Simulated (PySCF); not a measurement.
# C₃H₉ClGe, SMILES `C[CH](C)[GeH2][Cl]`: electronic structure

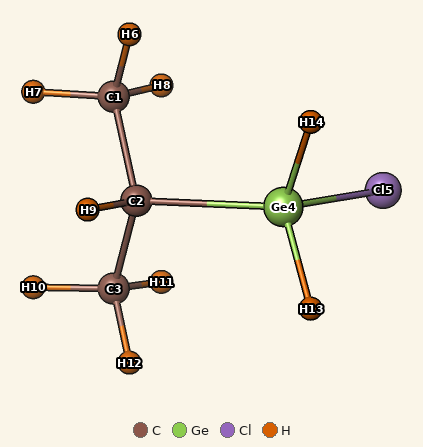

The molecule, with its atoms numbered as below. No frequency check shows the geometry to be a minimum.

Coordinates in Å:

```
C1       1.8421   -0.5342    1.2579
C2       1.4820    0.2441   -0.0007
C3       1.8419   -0.5377   -1.2567
Ge4     -0.4728    0.7159   -0.0006
Cl5     -1.6298   -1.0441    0.0010
H6       1.5892    0.0377    2.1505
H7       2.9083   -0.7554    1.2816
H8       1.2973   -1.4768    1.2891
H9       2.0400    1.1847   -0.0022
H10      2.9082   -0.7590   -1.2799
H11      1.2971   -1.4804   -1.2851
H12      1.5890    0.0316   -2.1509
H13     -0.8947    1.5104   -1.2255
H14     -0.8946    1.5138    1.2213
```

Part 1: Bonding charge

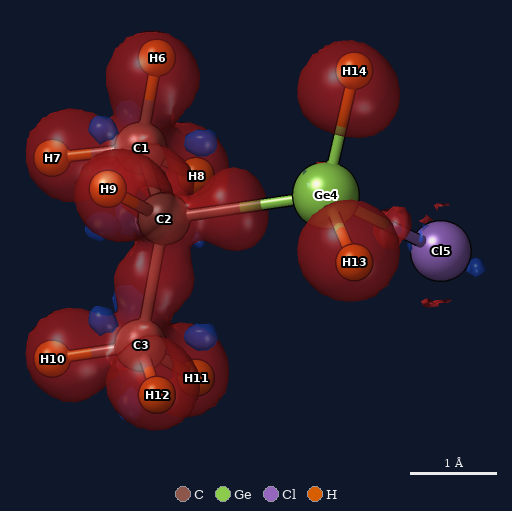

Deformation density (molecule less spherical, spin-averaged free atoms at the same positions), surfaces at ±0.1 e/Å³; red: gain, blue: loss.

PySCF calculation, B3LYP/def2-SVPD, gas phase; geometry: GFN2-xTB.

Question: Describe the bonding that the map shows.

Answer: C1–H8 and C3–H11: +0.68 e/Å³ at the bond critical point (bond length 1.09 Å). C1–H6 and C3–H12: +0.67 e/Å³ at the bond critical point (bond length 1.09 Å). C1–H7 and C3–H10: +0.67 e/Å³ at the bond critical point (bond length 1.09 Å). C2–H9: +0.67 e/Å³ at the bond critical point (bond length 1.09 Å). C2–C3 and C1–C2: +0.45 e/Å³ at the bond critical point (bond length 1.52 Å). Ge4–H14 and Ge4–H13: +0.25 e/Å³ at the bond critical point (bond length 1.52 Å). C2–Ge4: +0.21 e/Å³ at the bond critical point (bond length 2.01 Å). Ge4–Cl5: +0.04 e/Å³ at the bond critical point (bond length 2.11 Å); up to 0.6 Å beside the axis the gain reaches +0.13 e/Å³. In all, 2.9 electrons gather in the regions of gain relative to the promolecule. A small or negative value marks a very polar bond, one between electron-rich atoms, whose free-atom densities already overlap strongly, a long bond to a heavier atom, or a closed-shell contact such as a hydrogen bond.

Question: Where do the Hirshfeld charges lie?

Answer: The highest Hirshfeld charge is on Ge4 (+0.36 e), the lowest on Cl5 (−0.17 e).

| atom | charge (e) |
| --- | --- |
| C1 | −0.10 |
| C2 | −0.07 |
| C3 | −0.10 |
| Ge4 | +0.36 |
| Cl5 | −0.17 |
| H6 | +0.04 |
| H7 | +0.04 |
| H8 | +0.03 |
| H9 | +0.03 |
| H10 | +0.04 |
| H11 | +0.03 |
| H12 | +0.04 |
| H13 | −0.07 |
| H14 | −0.07 |

Part 2: Bond critical points

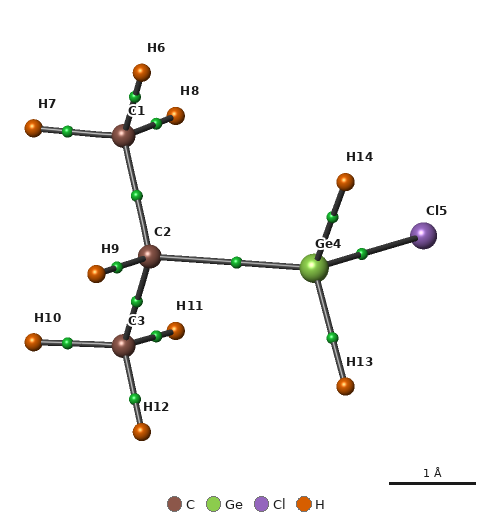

Molecular graph of the electron density (QTAIM): bond paths, bond critical points (green), ring points (magenta, if any); weak paths are dashed.

Question: How many critical points of each kind are there, and does the count close?

Answer: 14 nuclei, 13 bond, 0 ring and 0 cage critical points: 14 − 13 + 0 − 0 = 1, as the Poincaré–Hopf relation requires.

Question: Tabulate density, Laplacian, ellipticity and energy density at the bond critical points (atomic units).

Answer:
```json
{"bond": "C1–H8 (2 alike)", "length (Å)": "1.089", "ρ (a.u.)": "0.278", "∇²ρ (a.u.)": "−1.02", "ε": "0.00", "H (a.u.)": "−0.300"}
{"bond": "C1–H6 (2 alike)", "length (Å)": "1.090", "ρ (a.u.)": "0.277", "∇²ρ (a.u.)": "−1.01", "ε": "0.01", "H (a.u.)": "−0.297"}
{"bond": "C1–H7 (2 alike)", "length (Å)": "1.089", "ρ (a.u.)": "0.277", "∇²ρ (a.u.)": "−1.00", "ε": "0.00", "H (a.u.)": "−0.297"}
{"bond": "C2–H9", "length (Å)": "1.094", "ρ (a.u.)": "0.275", "∇²ρ (a.u.)": "−0.98", "ε": "0.02", "H (a.u.)": "−0.292"}
{"bond": "C2–C3 (2 alike)", "length (Å)": "1.523", "ρ (a.u.)": "0.245", "∇²ρ (a.u.)": "−0.56", "ε": "0.02", "H (a.u.)": "−0.196"}
{"bond": "Ge4–H14 (2 alike)", "length (Å)": "1.519", "ρ (a.u.)": "0.138", "∇²ρ (a.u.)": "+0.05", "ε": "0.02", "H (a.u.)": "−0.085"}
{"bond": "C2–Ge4", "length (Å)": "2.011", "ρ (a.u.)": "0.122", "∇²ρ (a.u.)": "−0.02", "ε": "0.01", "H (a.u.)": "−0.071"}
{"bond": "Ge4–Cl5", "length (Å)": "2.106", "ρ (a.u.)": "0.107", "∇²ρ (a.u.)": "+0.19", "ε": "0.01", "H (a.u.)": "−0.047"}
```

Question: What kind of interaction is C1–H7?

Answer: Shared-shell (covalent): ρ = 0.277, ∇²ρ = −1.00, H = −0.297 a.u.

Part 3: Local ionisation energy

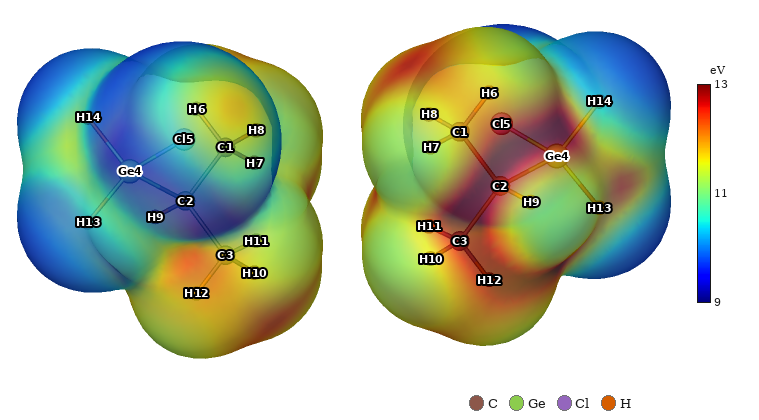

Average local ionisation energy on the surface of electron density 0.001 a.u. (back view left, front view right).

Question: Where are the most loosely bound electrons on this surface?

Answer: The lowest value is 9.7 eV, 2.1 Å from Cl5, and at like points elsewhere. Further minima include 9.7 eV, 2.1 Å from Cl5; 9.8 eV, 1.5 Å from H13, and at like points elsewhere; 11.0 eV, 1.4 Å from H7. For comparison, the highest occupied orbital lies at −7.8 eV.

Question: What volume does the surface enclose, and what is the dipole moment?

Answer: About 153 Å³; the dipole moment is 2.3 D.

Part 4: Excited states

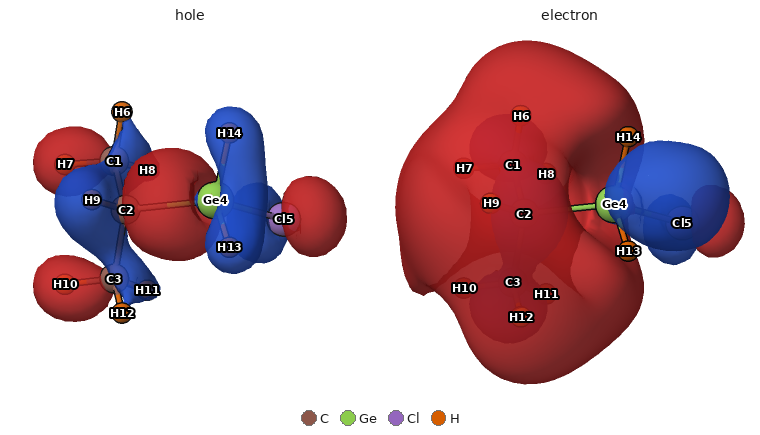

Leading natural transition orbital pair of S₃ (TDA singlet states); the surfaces enclose about 78 % of each orbital's density.

Level of theory: BHandHLYP/def2-SVP (PySCF), at a geometry from GFN2-xTB. Without diffuse functions Rydberg states are missing, so the states' numbers hold for this basis only.

Question: Give its energy and the atoms that hole and electron lie on.

Answer: 8.66 eV (143 nm), f = 0.071, partly diffuse acceptor orbital, which a basis without diffuse functions describes poorly; the leading pair carries 97 %; hole on C2 (28 %), Ge4 (22 %) and Cl5 (15 %), electron on Ge4 (22 %), H9 (14 %) and C2 (12 %) (atom shares of so diffuse an orbital are rough); their centroids lie 0.6 Å apart. In canonical orbitals it is mainly HOMO → LUMO+1 (93 %). The HOMO–LUMO gap is 10.70 eV.

Part 5: In an electric field

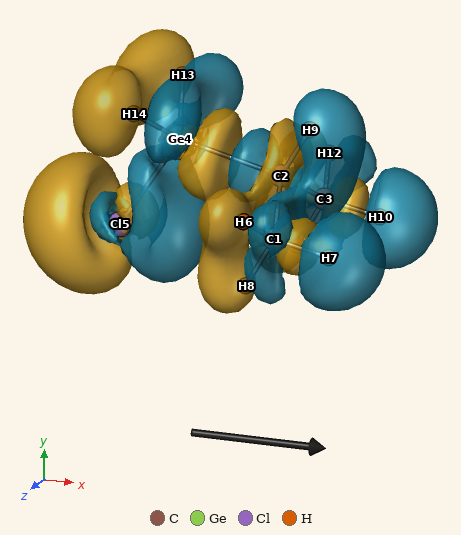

Change of the electron density in a uniform field of 0.26 V/Å along +x (arrow), surfaces at ±0.0015 e/Å³ (yellow: gain, teal: loss).

Level of theory: PBE0/def2-SVPD (PySCF), at a geometry from GFN2-xTB.

Question: How large is the response?

Answer: The induced dipole is 1.14 D (along the field); α along this axis, from the fields in both directions, is 89 bohr³ (13.3 Å³).

Question: Which atoms gain and lose the most charge?

Answer: Electrons gather most on Cl5 (Hirshfeld charge changes by −0.020 e) and leave H7 and H10 alike most (+0.011 e); 0.096 electrons are displaced in all.

Part 6: Removing or adding an electron

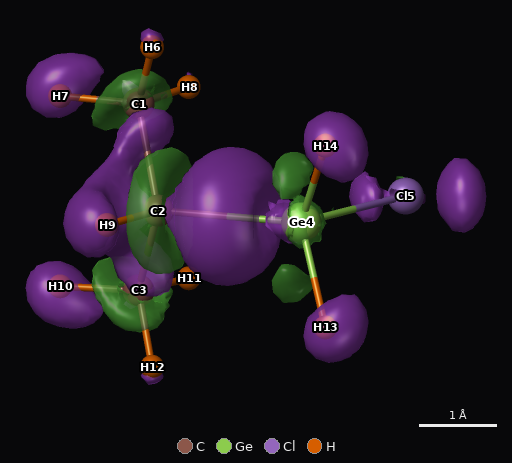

Fukui function f⁻ = ρ(N) − ρ(N−1) at fixed geometry, surfaces at ±0.04 e/Å³ (purple positive, green negative).

PySCF calculation, HF/cc-pVDZ, gas phase; geometry: GFN2-xTB.

Question: Which atoms respond most to the removal of an electron?

Answer: f⁻ (Hirshfeld-condensed) is largest on Ge4 (0.17), C2 (0.14) and Cl5 (0.14); the vertical ionisation energy is 9.55 eV (the stability of the cation's solution wasn't checked). Condensed values hint at sites of electrophilic attack but needn't mark the atom that reacts. Shares this close don't rank the sites. Orbital relaxation makes it negative in places (0.32 e in all).

```csv
atom,f⁻,charge
C1,+0.04,−0.10
C2,+0.14,−0.11
C3,+0.04,−0.10
Ge4,+0.17,+0.39
Cl5,+0.14,−0.19
H6,+0.03,+0.04
H7,+0.06,+0.04
H8,+0.03,+0.04
H9,+0.07,+0.04
H10,+0.06,+0.04
H11,+0.03,+0.04
H12,+0.03,+0.04
H13,+0.07,−0.08
H14,+0.07,−0.08
```

The PySCF runs shown took 52 s, 6.8 min, 2.3 min and 22 s on 1 thread of Intel(R) Xeon(R) Processor @ 2.50GHz (Skylake/Cascade Lake), on a shared host.
